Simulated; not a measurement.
# Fe/AgBr/Fe: conductance against the thickness of the layer

Aim: the conductance of Fe/AgBr/Fe junctions as the barrier thickens. Both electrodes are Fe bcc(001) sqrt2 x sqrt2; the barrier is AgBr rock salt(001) (non-polar). In the first transport cell, after relaxation, the nearest pair of electrode and barrier is Fe–Br at 2.65 Å, along the normal, at the lower face and Fe–Br at 2.65 Å, along the normal, at the upper one. All share a net of side 4.13 Å, which strains the lower electrode by +3.2 % and the barrier by +0.0 %, against typed lattice constants near PBE's. The first steps treat the bulk electrodes alone.

Main program and level: unnamed code; PBE DFT, plane waves, PAW files, in the first sound run; inputs show where later runs differ.

## 1. The starting structure

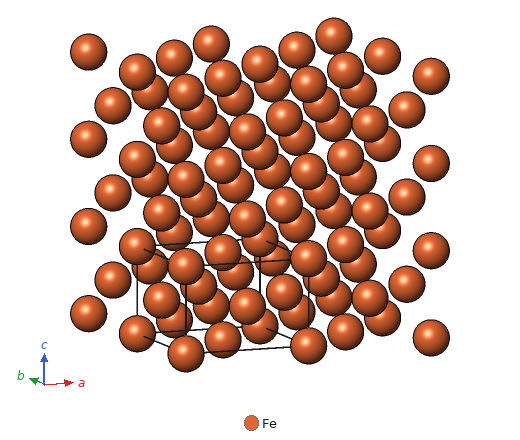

The starting structure, seen slightly off an axis (iron orange). 2×2×3 cells are drawn. Some periodic images of atoms are drawn too.

As a file:

```cif
data_structure
_symmetry_space_group_name_H-M 'I4/mmm'
_symmetry_Int_Tables_number 139
_cell_length_a 2.9204
_cell_length_b 2.9204
_cell_length_c 2.7668
_cell_angle_alpha 90.000
_cell_angle_beta 90.000
_cell_angle_gamma 90.000
_cell_volume 23.60
loop_
_atom_site_label
_atom_site_type_symbol
_atom_site_symmetry_multiplicity
_atom_site_Wyckoff_symbol
_atom_site_fract_x
_atom_site_fract_y
_atom_site_fract_z
_atom_site_occupancy
Fe1 Fe 2 a 0.00000 0.00000 0.00000 1
```

## 2. The strained electrode

The electrode is held to the junction's net and relaxed along the normal; its spacing is used for the ideal lead layers.

The input, input.yaml:

```yaml
crystal:
  lattice:
    - [4.13, 0.0, 0.0]
    - [0.0, 4.13, 0.0]
    - [0.0, 0.0, 2.7667542956]
  atoms:
    - { symbol: Fe, position: [0.0, 0.0, 0.0], spin: 2.4 }
    - { symbol: Fe, position: [0.5, 0.5, 0.0], spin: 2.4 }
    - { symbol: Fe, position: [0.5, 0.0, 0.5], spin: 2.4 }
    - { symbol: Fe, position: [0.0, 0.5, 0.5], spin: 2.4 }
magnetization:
  spin_polarized: true
kpoints:
  mp_grid: { grid: [8, 8, 11] }
scf:
  occupations: { method: fermi_dirac, width: 0.1 }
  max_iter: 150
hamiltonian:
  xc: pbe
relax:
  f_tol: 0.01
  max_steps: 40
  cell: { fix: [a, b, angles] }
```

The run is started by

```
dft run input.yaml --threads 8 --pin off --max-ram 40960MiB --backend cuda --events-out ev --progress --plain --runs-dir out
```

Numbers of over 12 decimals in the logs are rounded to 6 here.

Output:

```text
Engine: dft, aarch64-unknown-linux-gnu
Pseudopotentials: kind: paw
Pseudopotential: Fe, paw, valence charge 16, recommended cutoff 420 eV (normal), Fe.paw
Functional definition: PBE
  parameter kappa = 0.804
  parameter beta = 0.066725
  exchange = pbe_x(kappa = kappa, mu = beta*pi^2/3)
  correlation = pbe_c(beta = beta)
[...]
Crystal: 4 atoms, lattice volume = 47.192 Å³
Basis set: ecut = 420 eV, 929 PW (Γ), exchange–correlation on 60×60×40 points (8 copies of the dense FFT grid, shifted against one another)
Bands: 45, of which v1, the nominal top of the filled ones, is band 32 counted from 1 (31 counted from 0)
Symmetry: 64 space group operations
Space group: I4/mmm (ITA 139), of the structure as read, at distance tolerance 3.6e-5 Å
Magnetic group: BNS 139.531 (UNI 1191), of the structure as read, at distance tolerance 3.6e-5 Å
k-points: 90 of 704
Non-local potential: Fe, projectors of the file, l = 0: 3, l = 1: 2, l = 2: 3, l = 3: 1
PAW form: soft (Blöchl's): semilocal exchange-correlation on the pseudo side does not see the compensation charge
PAW one-centre angular grid: Fe, 590 points (default); XC on 64 Gauss nodes
Initial density: superposition of atomic densities (chi_scale 0.1, normalization cell)
Starting moments: Σ|m| = 9.6 μB on 4 of 4 sites
Initial wavefunctions: pseudopotential atomic-orbital guess
[...]
Functional: x = pbe(κ = 0.804, μ = 0.219515), c = pbe(β = 0.066725)
SCF iter   1: F=—  HF=-17921.821914 eV  |F-HF|=—  |Δ(HF+E_count)|=         —  Δρ=7.95e-2 (↑5.06e-2 ↓7.95e-2)  dr2=4.79e0  dr2_m=2.87e-1  M=8.751 μB ∫|m|=8.906 μB  β_m=0.30  ethr=3.10e-3  ⟨swp⟩=4.4  Hψ=25824  notcnv=0
Mixer restart at iter 1: flushing history
preconditioner: auto → Kerker (q_TF=auto, 2.870 Å⁻¹)  [metal: Δε(μ)=0.005 eV  Ē_g=7.679 eV  σ=0.100 eV  W_gap=0.01  n_scr=18 (ndim 8)  ℏωp=30.6 eV  f_vac=0.000  D(μ)=3.79/eV (n_scr^D=46)]
spin=Collinear: Kerker preconditioning applied to the charge; magnetization (m = ρ↑ − ρ↓) channel mixes plain (no charge-response kernel on spin).
SCF iter   2: F=—  HF=-17920.231226 eV  |F-HF|=—  |Δ(HF+E_count)|=    1.59e0  Δρ=4.29e-2 (↑1.19e-2 ↓4.29e-2)  dr2=6.18e-1  dr2_m=2.44e-1  M=8.858 μB ∫|m|=9.093 μB  β_m=0.39  ethr=3.10e-3  ⟨swp⟩=2.5  Hψ=13855  notcnv=0  defer=180
[...]
SCF iter   4: F=—  HF=-17921.856603 eV  |F-HF|=—  |Δ(HF+E_count)|=         —  Δρ=1.84e-2 (↑1.84e-2 ↓3.00e-3)  dr2=9.38e-2  dr2_m=4.32e-2  M=9.034 μB ∫|m|=9.481 μB  β_m=0.65  ethr=2.34e-5  ⟨swp⟩=2.4  Hψ=16266  notcnv=0  defer=178
Mixer restart at iter 4: flushing history
SCF iter   5: F=—  HF=-17921.928078 eV  |F-HF|=—  |Δ(HF+E_count)|=   7.15e-2  Δρ=2.70e-3 (↑2.29e-3 ↓2.70e-3)  dr2=2.71e-3  dr2_m=5.25e-4  M=8.932 μB ∫|m|=9.406 μB  β_m=0.64  ethr=2.34e-5  ⟨swp⟩=2.1  Hψ=16757  notcnv=0  defer=180
[...]
SCF iter  11: F=-17921.931379 eV  HF=-17921.931379 eV  |F-HF|=1.00e-9  |Δ(HF+E_count)|=   1.10e-9  Δρ=2.32e-6 (↑2.32e-6 ↓1.15e-6)  dr2=2.32e-9  dr2_m=3.41e-10  M=8.941 μB ∫|m|=9.444 μB  ethr=6.08e-11  ⟨swp⟩=2.0  Hψ=24129  notcnv=0
SCF 1 converged in 11 iterations: F = -17921.931379 eV  dr2 = 2.32e-9
  greatest PAW one-centre occupation: 1.001 electrons in one spin orbital (limit 2), on the Fe atom at site 3 (counted from 0), in its partial waves of l = 1
relax step   1: F+E_penalty+E_count = -17921.93137876 eV  Δ(F+E_penalty+E_count) = +0.000e0 eV  max|allowed force component| = 3.395e-26 eV/Å  Δτ_max = 0.0000 Å  P = -6.227 GPa  Ω = 47.192 Å³  fix = [a, b, alpha, beta, gamma]  reactions: a -8.322, b -8.322 GPa  (11 SCF iters, dr2 threshold 1.00e-7 eV, accepted)
[...]
Crystal: 4 atoms, lattice volume = 46.979 Å³
[...]
Starting moments: Σ|m| = 9.6 μB on 4 of 4 sites; this step starts from the density that it was given
[...]
iter 1 solved again at ethr=1.38e-6 eV; its pass at ethr=3.10e-3 eV (dr2=8.86e-4 eV) is discarded
SCF iter   1: F=—  HF=-17921.933235 eV  |F-HF|=—  |Δ(HF+E_count)|=         —  Δρ=2.02e-3 (↑2.02e-3 ↓6.28e-4)  dr2=9.33e-4  dr2_m=6.58e-4  M=8.904 μB ∫|m|=9.401 μB  β_m=0.65  ethr=1.38e-6  ⟨swp⟩=2.0  Hψ=33067  notcnv=0
preconditioner: auto → none  [metal: Δε(μ)=0.004 eV  Ē_g=7.856 eV  σ=0.100 eV  W_gap=0.01  n_scr=4 (ndim 8)  ℏωp=30.6 eV  f_vac=0.000  D(μ)=3.95/eV (n_scr^D=46)]
[...]
SCF 2 converged in 7 iterations: F = -17921.933406 eV  dr2 = 6.41e-8
relax step   2: F+E_penalty+E_count = -17921.93340617 eV  Δ(F+E_penalty+E_count) = -2.027e-3 eV  max|allowed force component| = 6.197e-27 eV/Å  Δτ_max = 0.0000 Å  P = -5.467 GPa  Ω = 46.979 Å³  energy of the carried Pulay correction = +1.243e-4 eV  fix = [a, b, alpha, beta, gamma]  reactions: a -7.797, b -7.797 GPa  (7 SCF iters, dr2 threshold 4.00e-7 eV, accepted)
[...]
SCF 3 converged in 7 iterations: F = -17921.933829 eV  dr2 = 1.56e-8
relax step   3: F+E_penalty+E_count = -17921.93382879 eV  Δ(F+E_penalty+E_count) = -4.226e-4 eV  max|allowed force component| = 2.504e-26 eV/Å  Δτ_max = 0.0000 Å  P = -4.952 GPa  Ω = 46.839 Å³  energy of the carried Pulay correction = +2.060e-4 eV  fix = [a, b, alpha, beta, gamma]  reactions: a -7.443, b -7.443 GPa  (7 SCF iters, dr2 threshold 4.00e-7 eV, accepted)
[...]
SCF 4 converged in 6 iterations: F = -17921.933643 eV  dr2 = 2.45e-11
relax step   4: F+E_penalty+E_count = -17921.93364252 eV  Δ(F+E_penalty+E_count) = +1.863e-4 eV  max|allowed force component| = 7.108e-28 eV/Å  Δτ_max = 0.0000 Å  P = -4.954 GPa  Ω = 46.839 Å³  fix = [a, b, alpha, beta, gamma]  reactions: a -7.444, b -7.444 GPa  stress off target by 2.82e-2 GPa on what of the cell is left free  SCF on the basis re-selected at this cell (its energy is not comparable with the rows above)  (6 SCF iters)
[...]
SCF converged after 6 iterations
Magnetization: 8.8935 μB (36.4467 up, 27.5533 down)
Absolute magnetization: 9.3859 μB (∫|ρ↑−ρ↓|, with the PAW one-centre terms)
Spin contamination: 0.1607 ħ² per cell (⟨S²⟩ above its minimum at these occupations)
Per-site moments (μB) at R_I (Å): [(2.274604, 1.022916), (2.274604, 1.022916), (2.274604, 1.022916), (2.274604, 1.022916)]
Free energy (F): -17921.933643 eV
Harris-Foulkes:  -17921.933643 eV  (|F-HF|=1.82e-11)
Internal energy: -17921.803840 eV  (E = F + TS)
E sigma→0 (E₀):  -17921.868741 eV
Entropy (-TS):   -0.129802 eV (-32.451 meV/atom)
Fermi energy:    17.875972 eV
--- Per-component energies (eV) ---
  E_band       = -885.751225
  E_kinetic    = 1398.525628
  E_local      = -8407.343434  (includes V_loc(G=0)·N_el)
  E_nonlocal   = 875.447057
  E_hartree    = 3524.767612
  E_xc         = -470.340935
  E_vxc        = -605.566162  (∫ρ·V_xc dr)
  E_paw        = -5465.806868  (= ΣΔE_a)
  E_vpaw       = -1196.352060  (= ΣTr[D̂ρ^β])
  E_aug_tail   = 0.003113  (compensation charges beyond the density's cutoff)
  E_ewald      = -9377.056014
  E_smearing   = -0.129802  (= −TS)
  E_closure    = -0.000000  (closes the sum)
  Σ components = -17921.933643   (vs F -17921.933643, Δ=0.00e0)
--- Forces (eV/Å), atoms counted from 1 ---
  atom   1  Fe     0.00000000     0.00000000    -0.00000000
  atom   2  Fe    -0.00000000    -0.00000000    -0.00000000
  atom   3  Fe    -0.00000000     0.00000000     0.00000000
  atom   4  Fe    -0.00000000    -0.00000000     0.00000000
  max |Σ_I F_I| component: 6.41e-28 eV/Å
--- Stress (GPa, compression-positive) ---
       -7.444369      -0.000000      -0.000000
       -0.000000      -7.444369       0.000000
       -0.000000       0.000000       0.028154
  P = ⅓ Tr σ = -4.9535 GPa (-49.535 kbar)
--- Band table (eV; the first three rows and the last of 180) ---
  k-point 0 ↑: bands = [... 28 lower, 16.6071, 16.8207, 16.8207, 16.9121, 17.9038, 17.9038, 17.9819, 17.9819, ... 9 higher]
  k-point 1 ↑: bands = [... 28 lower, 16.6483, 16.8249, 16.8249, 16.8390, 17.0410, 17.0410, 17.7414, 17.7414, ... 9 higher]
  k-point 2 ↑: bands = [... 28 lower, 16.6236, 16.7311, 16.7311, 16.8052, 16.8364, 16.8364, 17.3352, 17.3352, ... 9 higher]
  k-point 89 ↓: bands = [... 28 lower, 19.4919, 19.4919, 19.4919, 19.4919, 20.0295, 20.0295, 20.0295, 20.0295, ... 9 higher]
--- Relaxed structure (3 steps of the walk, 3 accepted, 1 SCFs on fresh bases) ---
  F+E_penalty+E_count = -17921.93364252 eV   max|allowed force component| = 7.108e-28 eV/Å   (the final SCF, on the basis selected at the relaxed cell)
  cell:  # Å, volume = 46.8386 Å³
    - [4.13, 0, 0]
    - [0, 4.13, 0]
    - [0, 0, 2.746023]
  atoms:
    - { symbol: Fe, position: [0, 0, 0] }
    - { symbol: Fe, position: [0.5, 0.5, 0] }
    - { symbol: Fe, position: [0.5, 0, 0.5] }
    - { symbol: Fe, position: [0, 0.5, 0.5] }
```

Elapsed: 4.9 s, on 1 × NVIDIA GB200 with 8 threads of Arm Neoverse V2, shared host; peak memory 1.1 GiB.

Relaxation path:

| step | energy less that of the first step (eV) | largest force component (eV/Å) | pressure (GPa) | volume (Å³) |
| --- | --- | --- | --- | --- |
| 1 | 0.0000 | 0.0000 | -6.23 | 47.19 |
| 2 | -0.0020 | 0.0000 | -5.47 | 46.98 |
| 3 | -0.0024 | 0.0000 | -4.95 | 46.84 |
| 4 | -0.0023 | 0.0000 | -4.95 | 46.84 |

The log counts 1 steps on a newly chosen plane-wave basis, not all of them marked here; energy and pressure can jump at such steps.

Forces are held to the 64 operations that the run works with; a distortion that breaks them can't arise in this run.

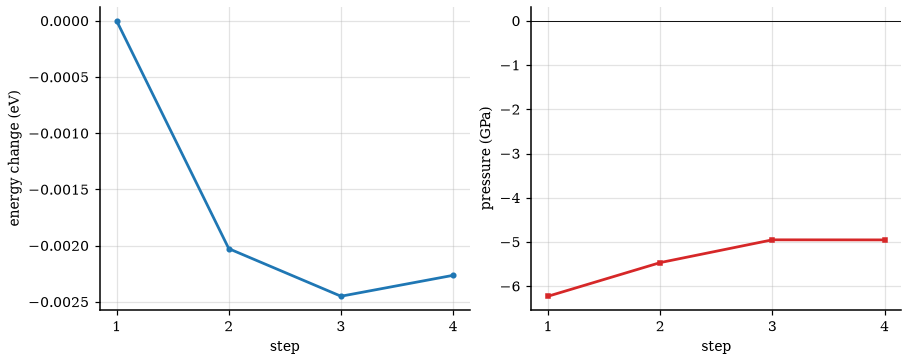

Energy and pressure along the relaxation.

| cell as run | before | after | change |
| --- | --- | --- | --- |
| a (Å) | 4.130 | 4.130 | +0.0 % |
| b (Å) | 4.130 | 4.130 | +0.0 % |
| c (Å) | 2.767 | 2.746 | -0.7 % |
| volume (Å³/atom) | 11.80 | 11.71 | -0.7 % |

The relaxed structure:

```xyz
4
Lattice="4.1300 0.0000 0.0000 0.0000 4.1300 0.0000 0.0000 0.0000 2.7460" Properties=species:S:1:pos:R:3 pbc="T T T"
Fe    0.0000    0.0000    0.0000
Fe    2.0650    2.0650    0.0000
Fe    2.0650    0.0000    1.3730
Fe    0.0000    2.0650    1.3730
```

This step gave:

| Property | Result |
| --- | --- |
| free energy | -17921.9336 eV |
| Fermi energy | 17.88 eV |
| total moment | 8.893 μB |
| absolute moment | 9.386 μB |
| pressure | -4.954 GPa |

[end of part 1 of 9]

[Logs are printed without paths, hosts, clocks, repeated set-up lines and the standing remarks that a program may print on its own settings, such as how far it seeks lower states.]

[Hosts, paths, dates, database ids (printed as entryN), source tags and the programs' standing remarks are cut or masked in the printed files.]
